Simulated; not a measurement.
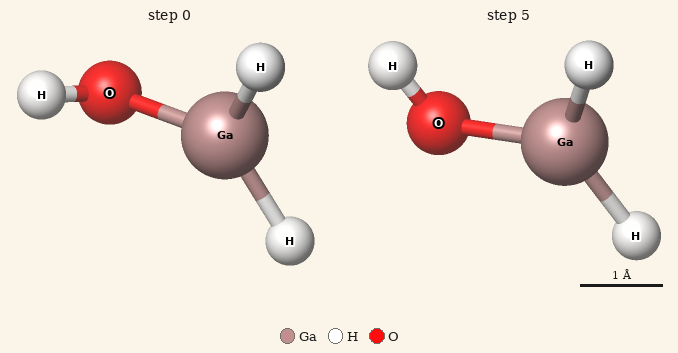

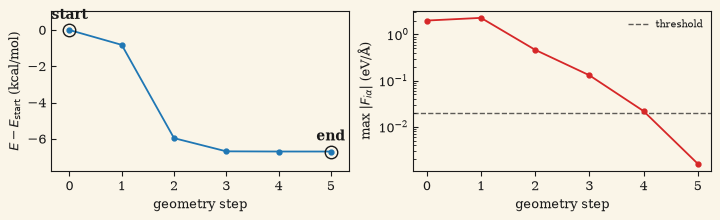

First and last geometry of a relaxation of GaH3O, with the history of the run. Style: ball-and-stick. Shown from a free direction.

The run prepares the start of a later molecular dynamics calculation, from a guessed geometry.

Theory: RKS PBE0-D4/def2-SVP. Settings: no spin polarisation; force threshold 0.02 eV/Å; at most 40 steps.

### Read the history and describe the run.

It converged. The energy falls by 6.70 kcal/mol in 5 geometry steps. Largest force component: 2 eV/Å at the start, 0.0016 eV/Å at the end. The atom that moves furthest after the best rigid fit is the O atom (0.42 Å). By element the largest moves are O 0.42 Å, H 0.40 Å, Ga 0.09 Å. Some distances before and after: H–O 1.010 → 0.962 Å, Ga–H 1.570 → 1.558 Å, Ga–O 1.790 → 1.786 Å. Among the angles between lasting bonds that change: H–Ga–H 120.0° → 128.7°, H–Ga–O 120.0° → 113.3°, Ga–O–H 109.5° → 115.0°. Among other motions, groups turn about Ga–O by about 65°.

| step | E − E(0), kcal/mol | largest force component, eV/Å |
| --- | --- | --- |
| 0 | 0.00 | 1.9989 |
| 1 | -0.82 | 2.2844 |
| 2 | -5.96 | 0.4633 |
| 3 | -6.69 | 0.1301 |
| 4 | -6.70 | 0.0218 |
| 5 | -6.70 | 0.0016 |

The PBE0-D4/def2-SVP relaxation behind this (5 atoms in its input) took 11 s of wall time on one thread of Arm Neoverse V1, with a peak memory of 0.11 GiB. Command: `dft run input.yaml --threads 1 --pin off --max-ram 2048MiB --backend cpu --events-out ev --progress --plain --runs-dir out`. The host was shared, and the program was a development build.
